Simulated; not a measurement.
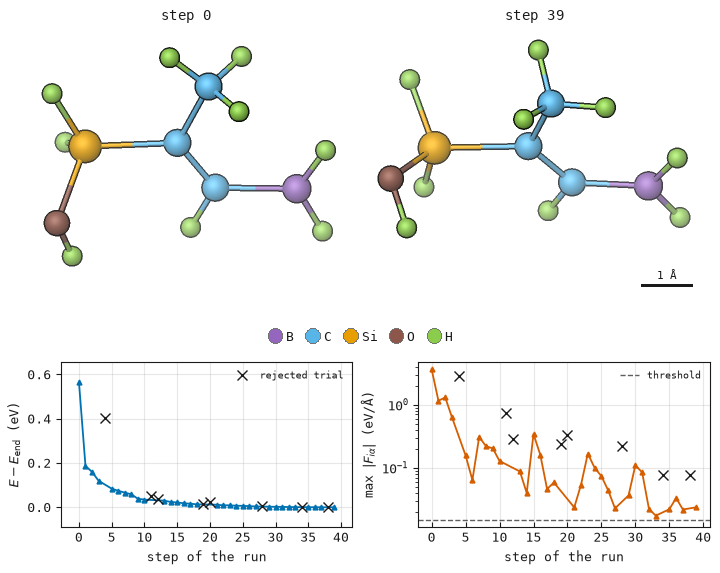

First and last geometry of a relaxation of C3H9BOSi, with the history of the run. Style: ball-and-stick. Shown at a tilt.

The run was meant to prepare an end point of a later path (torsion) calculation, from a guessed geometry; whether the relaxed structure still is that end point isn't judged here.

All numbers below come from an electronic-structure code, RKS PBE-D4/STO-3G.

The input:
```yaml
crystal:
  periodic: [false, false, false]
  atoms:
    - { symbol: B, position_ang: [-0.5364, -2.0785, 1.2532] }
    - { symbol: C, position_ang: [-0.8009, -0.6341, 0.5574] }
    - { symbol: C, position_ang: [0.0966, 0.0065, -0.2003] }
    - { symbol: C, position_ang: [1.5702, -0.5623, -0.4573] }
    - { symbol: Si, position_ang: [-0.2971, 1.6508, -0.9344] }
    - { symbol: O, position_ang: [-0.6309, 2.792, 0.3413] }
    - { symbol: H, position_ang: [-1.4331, -2.5078, 1.8797] }
    - { symbol: H, position_ang: [0.4706, -2.6081, 1.1295] }
    - { symbol: H, position_ang: [-1.7637, -0.1525, 0.7575] }
    - { symbol: H, position_ang: [1.4012, -1.5427, -0.96] }
    - { symbol: H, position_ang: [2.094, 0.1063, -1.0663] }
    - { symbol: H, position_ang: [2.0553, -0.7171, 0.5214] }
    - { symbol: H, position_ang: [0.7719, 2.1881, -1.7416] }
    - { symbol: H, position_ang: [-1.5099, 1.5295, -1.7589] }
    - { symbol: H, position_ang: [-1.5097, 2.4791, 0.7083] }
basis:
  gaussian: { orbitals: STO-3G }
hamiltonian:
  xc: pbe
  dispersion: d4
relax:
  f_tol: 0.015
  max_steps: 40
```

Command:
```bash
dft run input.yaml --threads 1 --pin off --max-ram 2048MiB --backend cpu --events-out ev --progress --plain --runs-dir out
```

Q: Did the run converge, and what did it change?

A: The relaxation stopped without meeting its thresholds, so the last structure isn't shown to be converged. It used up its limit of 40 steps. Over 31 accepted moves (39 points after the start) the energy falls by 0.567 eV. Largest force component: 3.6 eV/Å at the start, 0.024 eV/Å at the end. The line search rejected the trial steps at points 4, 11, 12, 19, 20, 28, 34, 38 of the run, counted from 0. H11 moves most after the best rigid fit: 1.40 Å. By element the largest moves are H 1.40 Å, O 1.03 Å, C 0.39 Å, Si 0.30 Å, B 0.16 Å. Near-neighbour distances that change, for instance: B1–C2 1.625 → 1.530 Å, C3–C4 1.600 → 1.535 Å, C4–H11 1.045 → 1.110 Å, C3–Si5 1.843 → 1.899 Å. Bond angles that change, for instance: H7–B1–H8 124.1° → 118.3°, C3–C4–H10 104.2° → 109.9°, O6–Si5–H14 107.8° → 113.3°. Among other motions, groups turn about C3–C4 by about 55°, C3–Si5 by about 55°.

Limits of the set-up: STO-3G is a minimal basis, so the numbers are rough.

The PBE-D4/STO-3G relaxation behind this (15 atoms in its input) lasted 2.2 min of wall time on one thread of Arm Neoverse V2, with a peak memory of 0.15 GiB. The host was shared with other jobs. The program was a development build.
